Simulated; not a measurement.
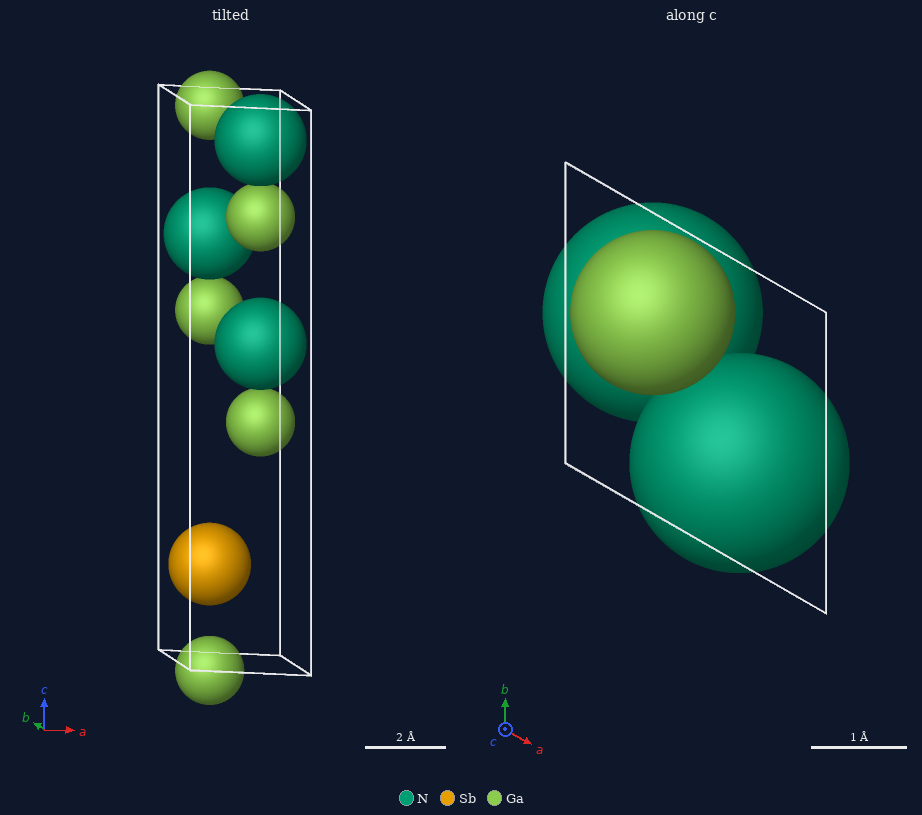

Shown here is a space-filling view of the crystal, taken slightly off an axis and along the c axis. The lines enclose the conventional unit cell; boundary atoms appear with their images.

Ga4SbN3, space group P3m1 (No. 156), a = 3.167 Å, b = 3.167 Å, c = 14.400 Å, α = 90.00°, β = 90.00°, γ = 120.00°. Starting structure: a structure type filled with these elements by a generator (whether the compound takes this form wasn't checked). Earlier steps of the study may have refined or changed the cell and positions. An electronic-structure calculation with the program was run on it.

This one geometry was computed with an electronic-structure code (DFT, plane waves, PAW) at three levels of theory: PBE with spin-orbit coupling, PBE and r2SCAN. It was relaxed beforehand with r2SCAN.

Q: Which level gives the highest pressure at this volume, and what does that say about its equilibrium volume?

A: Highest: PBE with spin-orbit coupling (4.0 GPa) and PBE (4.0 GPa), which points to the largest equilibrium volume. Lowest, with the smallest volume: r2SCAN (0.0 GPa). Levels within 0.5 GPa of each other can't be told apart.

Q: How does the band gap change with the level of theory?

A: All levels give a metal.

Q: Collect the results in a table.

A:
| level | cutoff (eV) | k-mesh of the run's cell | gap (eV) | pressure (GPa) |
| --- | --- | --- | --- | --- |
| PBE with spin-orbit coupling | 420 | 12×12×2 | metal | 4.0 |
| PBE | 420 | 12×12×2 | metal | 4.0 |
| r2SCAN | 500 | 12×12×2 | metal | 0.0 |

Gaps are taken on the k-mesh, the band path or extra points of each run.

Time and hardware: 3 timed runs behind this (inputs of 8 atoms) took 19 to 38 s of wall time each, on 2 threads of AMD EPYC 7R13 (Zen 3), plus one NVIDIA H100 GPU for one of the runs. Among them: PBE band structure, 19 s on 2 threads; r2SCAN single point, 26 s on 2 threads. Each time covers all that its run computed. The hosts were shared with other jobs. The program was a development build.
